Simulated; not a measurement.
# Ti(0001) / 1 layer Ag(111) / Ti(0001): conductance against the span of the transmission's k-mesh

Aim: how far does the span of the transmission's k-mesh move the conductance of Ti(0001) / 1 layer Ag(111) / Ti(0001), and what does each rung cost?

Calculated with an electronic-structure code; plane-wave DFT, PBE, PAW files; ballistic transport by layer matching (Landauer), zero bias.

## 1. Set-up

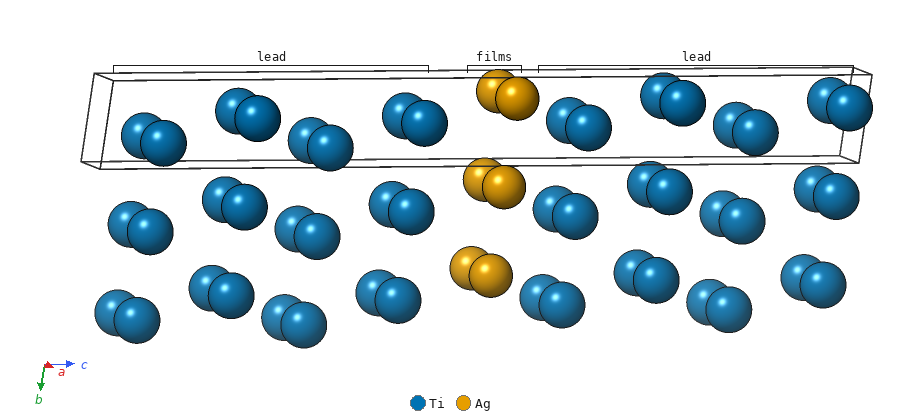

The cell as given, from the side, with the c axis across the page (titanium blue, silver orange). 2×3×1 cells are drawn.

The cell holds 9 atoms: 8 Ti and 1 Ag. Its edges and angles: a = 2.950 Å, b = 2.950 Å, c = 21.076 Å, α = 94.0°, β = 86.0°, γ = 120.0°. It derives from Ti and Ag. Regions: lead, 8 atoms (8 Ti); films, 1 atom (1 Ag). The structure is stacked along c, and the current runs across the ab planes.

## 2. Rung 1

This rung of a ladder sets the span of the transmission's k-mesh to 10 Å, coarser than advised. Energies from -0.27 to 0.27 eV in steps of 0.036 eV cover the slope of the Fermi function at 300 K, so the program can form a conductance.

Contents of input.yaml:

```yaml
crystal:
  lattice:
    - [2.95, 0.0, 0.0]
    - [-1.475, 2.5547749412, 0.0]
    - [1.475, -0.8515916471, 21.0072066128]
  atoms:
    - { symbol: Ti, position: [0.3147444744, 0.6852555256, 0.0557665768] }
    - { symbol: Ti, position: [0.6109000899, 0.3890999101, 0.1672997303] }
    - { symbol: Ti, position: [0.2403890387, 0.7596109613, 0.2788328838] }
    - { symbol: Ti, position: [0.5365446542, 0.4634553458, 0.3903660373] }
    - { symbol: Ag, position: [0.8333333333, 0.1666666667, 0.5] }
    - { symbol: Ti, position: [0.4634553458, 0.5365446542, 0.6096339627] }
    - { symbol: Ti, position: [0.7596109613, 0.2403890387, 0.7211671162] }
    - { symbol: Ti, position: [0.3890999101, 0.6109000899, 0.8327002697] }
    - { symbol: Ti, position: [0.6852555256, 0.3147444744, 0.9442334232] }
kpoints:
  mp_grid: { grid: [12, 12, 2] }
hamiltonian:
  xc: pbe
scf:
  occupations: { method: fermi_dirac, width: 0.1 }
output:
  transmission: { leads: [[0, 2]], kmesh: [4, 4], e_range: [-0.27, 0.27], de: 0.036 }
```

Command:

```bash
$ dft run input.yaml --threads 4 --pin off --max-ram 8192MiB --backend cpu --events-out ev --progress --plain --runs-dir out
```

Numbers of over 12 decimals in the logs are rounded to 6 here.

What it wrote:

```text
Warning: crystal.symmetry: narrowed to the stabiliser of the k-point mesh — unitary ops 6 → 2; excluded 4 operations that carry a point of the 12×12×2 mesh (shift [0, 0, 0]) off the mesh (the run samples exactly the mesh kpoints.mp_grid names, as under crystal.symmetry.detect: false, and its converged state has the mesh's symmetry, not the crystal's; ε∞, the Born charges and the force constants of a linear response (`dielectric:` by the response, `phonons.method: dfpt`) are averaged over those of the crystal's operations that the state keeps within a tolerance, where `mesh_tensors`, `unaveraged_element` or `gamma_mean_max_change_ev_ang2` stands beside them; [rest of the remark cut]
Engine: dft, aarch64-unknown-linux-gnu
Pseudopotentials: kind: paw
Pseudopotential: Ti, paw, valence charge 12, recommended cutoff 420 eV (normal), Ti.paw
Pseudopotential: Ag, paw, valence charge 19, recommended cutoff 420 eV (normal), Ag.paw
Functional definition: PBE
  parameter kappa = 0.804
  parameter beta = 0.066725
  exchange = pbe_x(kappa = kappa, mu = beta*pi^2/3)
  correlation = pbe_c(beta = beta)
Crystal: 9 atoms, lattice volume = 158.323 Å³
Basis set: ecut = 420 eV, 3041 PW (Γ)
Bands: 69, of which v1, the nominal top of the filled ones, is band 58 counted from 1 (57 counted from 0)
Symmetry: 2 space group operations
k-points: 86 of 288 (time reversal used)
Non-local potential: Ti, projectors of the file, l = 0: 3, l = 1: 2, l = 2: 3, l = 3: 1
Non-local potential: Ag, projectors of the file, l = 0: 3, l = 1: 2, l = 2: 2, l = 3: 1
PAW form: soft (Blöchl's): semilocal exchange-correlation on the pseudo side does not see the compensation charge
PAW one-centre angular grid: Ti, 590 points (default); XC on 64 Gauss nodes
PAW one-centre angular grid: Ag, 590 points (default); XC on 64 Gauss nodes
Initial density: superposition of atomic densities (neutral atoms: chi_scale 0, normalization atom), corrected by the library's trained network
Initial wavefunctions: pseudopotential atomic-orbital guess
Functional: x = pbe(κ = 0.804, μ = 0.219515), c = pbe(β = 0.066725)
SCF iter   1: F=—  HF=-27587.902405 eV  |F-HF|=—  |Δ(HF+E_count)|=         —  Δρ=1.92e-2  dr2=2.18e1  ethr=1.77e-3  ⟨swp⟩=7.6  Hψ=20640  notcnv=0
preconditioner: auto → Kerker (q_TF=auto, 2.587 Å⁻¹)  [metal: Δε(μ)=0.006 eV  Ē_g=3.133 eV  σ=0.100 eV  W_gap=0.01  n_scr=52 (ndim 8)  ℏωp=19.4 eV  f_vac=0.000  D(μ)=12.42/eV (n_scr^D=138)]
SCF iter   2: F=—  HF=-27587.799429 eV  |F-HF|=—  |Δ(HF+E_count)|=   1.03e-1  Δρ=8.28e-3  dr2=4.79e0  ethr=1.77e-3  ⟨swp⟩=1.0  Hψ=6883  notcnv=0
SCF iter   3: F=—  HF=-27587.766822 eV  |F-HF|=—  |Δ(HF+E_count)|=   3.26e-2  Δρ=1.23e-3  dr2=5.60e-2  ethr=1.77e-3  ⟨swp⟩=1.0  Hψ=6025  notcnv=0
SCF iter   4: F=—  HF=-27587.765833 eV  |F-HF|=—  |Δ(HF+E_count)|=   9.89e-4  Δρ=5.10e-4  dr2=1.46e-3  ethr=4.87e-5  ⟨swp⟩=1.4  Hψ=6287  notcnv=0
SCF iter   5: F=—  HF=-27587.765669 eV  |F-HF|=—  |Δ(HF+E_count)|=   1.64e-4  Δρ=1.37e-4  dr2=1.94e-4  ethr=1.27e-6  ⟨swp⟩=2.2  Hψ=8545  notcnv=0
SCF iter   6: F=—  HF=-27587.765641 eV  |F-HF|=—  |Δ(HF+E_count)|=   2.78e-5  Δρ=4.81e-5  dr2=3.08e-5  ethr=1.69e-7  ⟨swp⟩=2.0  Hψ=7874  notcnv=0
SCF iter   7: F=—  HF=-27587.765649 eV  |F-HF|=—  |Δ(HF+E_count)|=   7.07e-6  Δρ=2.21e-5  dr2=1.33e-6  ethr=2.67e-8  ⟨swp⟩=2.1  Hψ=7864  notcnv=0
SCF iter   8: F=-27587.765648 eV  HF=-27587.765648 eV  |F-HF|=6.65e-8  |Δ(HF+E_count)|=   1.42e-7  Δρ=6.27e-6  dr2=9.26e-8  ethr=8.70e-11  ⟨swp⟩=6.7  Hψ=15596  notcnv=0
SCF 1 converged in 8 iterations: F = -27587.765648 eV  dr2 = 9.26e-8
  greatest PAW one-centre occupation: 1.001 electrons in one spin orbital (limit 2), on the Ag atom at site 4 (counted from 0), in its partial waves of l = 0
transmission: 22 of 189 steps passed
transmission: 41 of 189 steps passed
[...]
transmission: 189 of 189 steps passed
Second SCF, for the conductance: iteration 1, dr2 3.145e-1 eV
Second SCF, for the conductance: iteration 2, dr2 6.719e-2 eV
Second SCF, for the conductance: iteration 3, dr2 2.765e-4 eV
Second SCF, for the conductance: iteration 4, dr2 3.506e-5 eV
Second SCF, for the conductance: iteration 5, dr2 7.848e-6 eV
Second SCF, for the conductance: iteration 6, dr2 5.242e-7 eV
Second SCF, for the conductance: iteration 7, dr2 3.275e-8 eV
transmission: 22 of 189 steps passed
transmission: 41 of 189 steps passed
[...]
transmission: 189 of 189 steps passed
SCF converged after 8 iterations
Free energy (F): -27587.765648 eV
Harris-Foulkes:  -27587.765648 eV  (|F-HF|=6.65e-8)
Internal energy: -27587.394765 eV  (E = F + TS)
E sigma→0 (E₀):  -27587.580207 eV
Entropy (-TS):   -0.370883 eV (-41.209 meV/atom)
Fermi energy:    13.589313 eV
--- Per-component energies (eV) ---
  E_band       = -1553.726079
  E_kinetic    = 2702.164621
  E_local      = -10776.798279  (includes V_loc(G=0)·N_el)
  E_nonlocal   = 142.752214
  E_hartree    = 4681.283678
  E_xc         = -963.991994
  E_vxc        = -1209.582580  (∫ρ·V_xc dr)
  E_paw        = -12280.335143  (= ΣΔE_a)
  E_vpaw       = -1774.817472  (= ΣTr[D̂ρ^β])
  E_aug_tail   = 0.001296  (compensation charges beyond the density's cutoff)
  E_ewald      = -11092.471157
  E_smearing   = -0.370883  (= −TS)
  E_closure    = -0.000000  (closes the sum)
  Σ components = -27587.765648   (vs F -27587.765648, Δ=0.00e0)
--- Band table (eV; the first three rows and the last of 86) ---
  k-point 0: bands = [... 54 lower, 14.0380, 14.1513, 14.2638, 14.2638, 14.2667, 14.2667, 14.2831, 14.3432, ... 7 higher]
  k-point 1: bands = [... 54 lower, 14.0393, 14.2402, 14.2587, 14.2587, 14.2687, 14.2687, 14.2921, 14.3593, ... 7 higher]
  k-point 2: bands = [... 54 lower, 13.8097, 14.0407, 14.0697, 14.0970, 14.1635, 14.2132, 14.3678, 14.3708, ... 7 higher]
  k-point 85: bands = [... 54 lower, 12.7634, 12.8459, 13.2332, 13.6726, 14.1657, 14.1953, 14.3808, 14.5406, ... 7 higher]
--- Transmission ---
  basis      : 61 plane waves across, 27 finite elements along
  points     : 7, standing for a mesh of 4 x 4
  filling    : by a second SCF (7 iterations) under fermi_dirac of width 0.025852 eV on a mesh of 12 x 12 x 7, whose Fermi level is 13.603908 eV
  energies   : 16 from -0.270000 to 0.270000 eV about the Fermi level, 0.036000 eV apart; the leads are filled to 0.000000 eV, and channels, transmission and decay are at 0.018000 eV
  crystal 0  : Ti2, at the sites [0, 2], period 4.6860 Å, over 18.74 Å; its Hamiltonian steps by up to 54.5 meV: too much for a lead, lay more layers or, if its atoms are ordered, name the step of that order
    offset         : up to 0.0000 Å between an atom of the period and one for which it stands
    filled         : 75.7 meV over the level at which it is neutral
    channels       : 8.750000e-1 a spin
    conductance    : 8.8139e14 S/m² at 300 K; may be off by some 0.0 % by where its bands' edges are placed, 189.9 % from the k-mesh, 10.4 % from the distance to neutral
    slowest decay  : 0.1278 /Å at (0.2500, 0.0000)
  junction   : crystal 0 to crystal 0, 0.70 to 17.02 Å
    transmission   : 4.457352e-2 a spin
    conductance    : 4.0110e13 S/m² at 300 K (6.2616e13 on every other point, 3.9711e13 on every other energy)
    error estimate : 1.0 % from the energy spacing and 0.1 % from band edges of the leads and from resonances (wavevectors taken as independent; lower de), 262.5 % from the k-mesh, 56.7 % from the steps of its leads' Hamiltonians or their offsets (lay more layers), 35.2 % from the distance to neutral
    resistance     : 2.3798e-2 Ω µm² beyond half of each lead's own
```

The job ended after 1.9 min (4 threads of Arm Neoverse V2, shared host; peak memory 2.1 GiB; 7.2 min of CPU time).

The run finished; it serves as a test, and its numbers are not taken as the result.

## 3. Rung 2

This rung of a ladder sets the span of the transmission's k-mesh to 20 Å, coarser than advised.

Changes to input.yaml since step 2:

```diff
@@ -22,2 +22,2 @@
 output:
-  transmission: { leads: [[0, 2]], kmesh: [4, 4], e_range: [-0.27, 0.27], de: 0.036 }
+  transmission: { leads: [[0, 2]], kmesh: [8, 8], e_range: [-0.27, 0.27], de: 0.036 }
```

What it wrote:

```text
[...]
Crystal: 9 atoms, lattice volume = 158.323 Å³
Basis set: ecut = 420 eV, 3041 PW (Γ)
Bands: 69, of which v1, the nominal top of the filled ones, is band 58 counted from 1 (57 counted from 0)
Symmetry: 2 space group operations
k-points: 86 of 288 (time reversal used)
[...]
SCF iter   1: F=—  HF=-27587.902405 eV  |F-HF|=—  |Δ(HF+E_count)|=         —  Δρ=1.92e-2  dr2=2.18e1  ethr=1.77e-3  ⟨swp⟩=7.6  Hψ=20640  notcnv=0
[...]
SCF iter   8: F=-27587.765648 eV  HF=-27587.765648 eV  |F-HF|=6.65e-8  |Δ(HF+E_count)|=   1.42e-7  Δρ=6.27e-6  dr2=9.26e-8  ethr=8.70e-11  ⟨swp⟩=6.7  Hψ=15596  notcnv=0
SCF 1 converged in 8 iterations: F = -27587.765648 eV  dr2 = 9.26e-8
[...]
transmission: 60 of 567 steps passed
transmission: 114 of 567 steps passed
[...]
transmission: 567 of 567 steps passed
SCF converged after 8 iterations
Free energy (F): -27587.765648 eV
[...]
Internal energy: -27587.394765 eV  (E = F + TS)
E sigma→0 (E₀):  -27587.580207 eV
Entropy (-TS):   -0.370883 eV (-41.209 meV/atom)
Fermi energy:    13.589313 eV
[...]
--- Band table (eV; the first three rows and the last of 86) ---
  k-point 0: bands = [... 54 lower, 14.0380, 14.1513, 14.2638, 14.2638, 14.2667, 14.2667, 14.2831, 14.3432, ... 7 higher]
  k-point 1: bands = [... 54 lower, 14.0393, 14.2402, 14.2587, 14.2587, 14.2687, 14.2687, 14.2921, 14.3593, ... 7 higher]
  k-point 2: bands = [... 54 lower, 13.8097, 14.0407, 14.0697, 14.0970, 14.1635, 14.2132, 14.3678, 14.3708, ... 7 higher]
  k-point 85: bands = [... 54 lower, 12.7634, 12.8459, 13.2332, 13.6726, 14.1657, 14.1953, 14.3808, 14.5406, ... 7 higher]
--- Transmission ---
  basis      : 61 plane waves across, 27 finite elements along
  points     : 21, standing for a mesh of 8 x 8
  filling    : by the input's occupations and mesh, since the crystals that have channels conduct as metals do. If one of these is a semiconductor, that mesh has misplaced its level
[...]
filled         : 37.9 meV under the level at which it is neutral
    channels       : 5.937500e-1 a spin
[...]
slowest decay  : 0.0939 /Å at (0.1250, 0.1250)
  junction   : crystal 0 to crystal 0, 0.70 to 17.02 Å
    transmission   : 1.557989e-1 a spin
[...]
resistance     : 4.9814e-3 Ω µm² beyond half of each lead's own
```

Run time: 34 s. Hardware: 4 threads; peak memory 0.93 GiB.

The run finished; it serves as a test, and its numbers are not taken as the result.

## 4. Rung 3

This rung of a ladder sets the span of the transmission's k-mesh to 35 Å.

Changes to input.yaml since step 3:

```diff
@@ -22,2 +22,6 @@
 output:
-  transmission: { leads: [[0, 2]], kmesh: [8, 8], e_range: [-0.27, 0.27], de: 0.036 }
+  transmission:
+    leads: [[0, 2]]
+    kmesh: [14, 14]
+    e_range: [-0.27, 0.27]
+    de: 0.036
```

What it wrote:

```text
[...]
Crystal: 9 atoms, lattice volume = 158.323 Å³
Basis set: ecut = 420 eV, 3041 PW (Γ)
Bands: 69, of which v1, the nominal top of the filled ones, is band 58 counted from 1 (57 counted from 0)
Symmetry: 2 space group operations
k-points: 86 of 288 (time reversal used)
[...]
SCF iter   1: F=—  HF=-27587.902405 eV  |F-HF|=—  |Δ(HF+E_count)|=         —  Δρ=1.92e-2  dr2=2.18e1  ethr=1.77e-3  ⟨swp⟩=7.6  Hψ=20640  notcnv=0
[...]
SCF iter   8: F=-27587.765648 eV  HF=-27587.765648 eV  |F-HF|=6.65e-8  |Δ(HF+E_count)|=   1.42e-7  Δρ=6.27e-6  dr2=9.26e-8  ethr=8.70e-11  ⟨swp⟩=6.7  Hψ=15596  notcnv=0
SCF 1 converged in 8 iterations: F = -27587.765648 eV  dr2 = 9.26e-8
[...]
transmission: 157 of 1539 steps passed
transmission: 311 of 1539 steps passed
[...]
transmission: 1539 of 1539 steps passed
SCF converged after 8 iterations
Free energy (F): -27587.765648 eV
[...]
Internal energy: -27587.394765 eV  (E = F + TS)
E sigma→0 (E₀):  -27587.580207 eV
Entropy (-TS):   -0.370883 eV (-41.209 meV/atom)
Fermi energy:    13.589313 eV
[...]
--- Band table (eV; the first three rows and the last of 86) ---
  k-point 0: bands = [... 54 lower, 14.0380, 14.1513, 14.2638, 14.2638, 14.2667, 14.2667, 14.2831, 14.3432, ... 7 higher]
  k-point 1: bands = [... 54 lower, 14.0393, 14.2402, 14.2587, 14.2587, 14.2687, 14.2687, 14.2921, 14.3593, ... 7 higher]
  k-point 2: bands = [... 54 lower, 13.8097, 14.0407, 14.0697, 14.0970, 14.1635, 14.2132, 14.3678, 14.3708, ... 7 higher]
  k-point 85: bands = [... 54 lower, 12.7634, 12.8459, 13.2332, 13.6726, 14.1657, 14.1953, 14.3808, 14.5406, ... 7 higher]
--- Transmission ---
  basis      : 61 plane waves across, 27 finite elements along
  points     : 57, standing for a mesh of 14 x 14
[...]
filled         : 38.3 meV under the level at which it is neutral
    channels       : 6.224490e-1 a spin
[...]
slowest decay  : 0.0559 /Å at (-0.4286, 0.2143)
  junction   : crystal 0 to crystal 0, 0.70 to 17.02 Å
    transmission   : 1.459923e-1 a spin
[...]
resistance     : 5.2158e-3 Ω µm² beyond half of each lead's own
```

Elapsed: 48 s, on 4 threads; peak memory 0.93 GiB; 2.9 min of CPU time.

This step gave:

```
free energy                                                                : -27587.7656 eV
energy at zero smearing                                                    : -27587.5802 eV
Fermi energy                                                               : 13.59 eV
cell area                                                                  : 7.537 Å²
step of the lead's potential                                               : 57.9 meV
ballistic conductance of the lead                                          : 6.58e14 S/m²
estimated errors of the lead's conductance                                 : 0, 31.8, 2.1 % (band edges, k-mesh, distance from neutral)
lead conductance per cell                                                  : 0.6403 G₀
conductance of the junction                                                : 1.48e14 S/m²
junction conductance per cell                                              : 0.1444 G₀
estimated errors of the junction's conductance                             : 2.3, 0, 44.9, 48.6, 3.6 % (energy step, band edges, k-mesh, leads' steps, distance from neutral)
area resistance that the stack adds (contact term taken off, spin by spin) : 5.216 fΩ m²
```

Per spin. Transmission, zone mean against energy, zero at the Fermi level:

```csv
energy (eV),"transmission, zone mean"
-0.270,0.177
-0.234,0.157
-0.198,0.128
-0.162,0.155
-0.126,0.152
-0.090,0.171
-0.054,0.147
-0.018,0.144
0.018,0.146
0.054,0.145
0.090,0.118
0.126,0.117
0.162,0.121
0.198,0.123
0.234,0.179
0.270,0.164
```

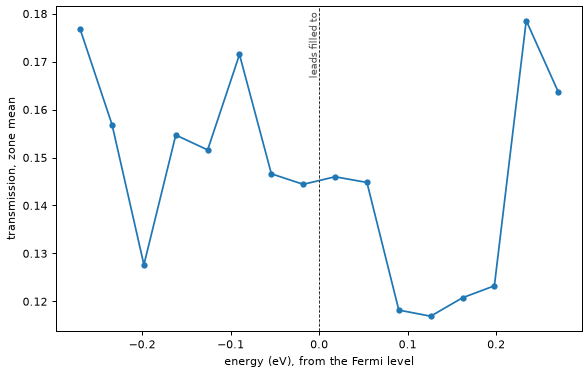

Transmission, zone mean, plotted against energy.

The lead's potential steps by 58 meV from period to period, which the log calls too much for a lead. The program estimates the junction's conductance to 45 % from the k-mesh, 3.6 % from the leads' distance from neutral and 49 % from their steps; more lead layers would test the latter.

## 5. Rung 4

This rung of a ladder sets the span of the transmission's k-mesh to 60 Å.

Changes to input.yaml since step 4:

```diff
@@ -24,3 +24,3 @@
     leads: [[0, 2]]
-    kmesh: [14, 14]
+    kmesh: [24, 24]
     e_range: [-0.27, 0.27]
```

What it wrote:

```text
[...]
Crystal: 9 atoms, lattice volume = 158.323 Å³
Basis set: ecut = 420 eV, 3041 PW (Γ)
Bands: 69, of which v1, the nominal top of the filled ones, is band 58 counted from 1 (57 counted from 0)
Symmetry: 2 space group operations
k-points: 86 of 288 (time reversal used)
[...]
--- Transmission ---
  basis      : 61 plane waves across, 27 finite elements along
  points     : 157, standing for a mesh of 24 x 24
[...]
filled         : 41.4 meV under the level at which it is neutral
    channels       : 6.666667e-1 a spin
[...]
slowest decay  : 0.0397 /Å at (0.3333, 0.1667)
  junction   : crystal 0 to crystal 0, 0.70 to 17.02 Å
    transmission   : 1.520141e-1 a spin
[...]
resistance     : 5.0783e-3 Ω µm² beyond half of each lead's own
[key lines of the parts left out:]
SCF converged after 8 iterations
Free energy (F): -27587.765648 eV
Fermi energy:    13.589313 eV
```

It took 1.7 min on 4 threads; peak memory 0.93 GiB; 6 min of CPU time.

This step gave:

- ballistic conductance of the lead: 6.68e14 S/m²
- estimated errors of the lead's conductance: 0, 11.6, 5.4 % (band edges, k-mesh, distance from neutral)
- lead conductance per cell: 0.6498 G₀
- conductance of the junction: 1.52e14 S/m²
- junction conductance per cell: 0.1480 G₀
- estimated errors of the junction's conductance: 0.5, 3, 16.2, 41.9, 1.9 % (energy step, band edges, k-mesh, leads' steps, distance from neutral)
- area resistance that the stack adds (contact term taken off, spin by spin): 5.078 fΩ m²

The conductance of the junction is 1.5e14 S/m², 2.4 % over the 1.5e14 S/m² of the last finished run, within the error estimates, leads' steps apart, of 45 and 16 %.

[end of part 1 of 2]

[Logs are printed without paths, hosts, clocks, repeated set-up lines and the standing remarks that a program may print on its own settings, such as how far it seeks lower states.]

[Hosts, paths, dates, database ids (printed as entryN), source tags and the programs' standing remarks are cut or masked in the printed files.]
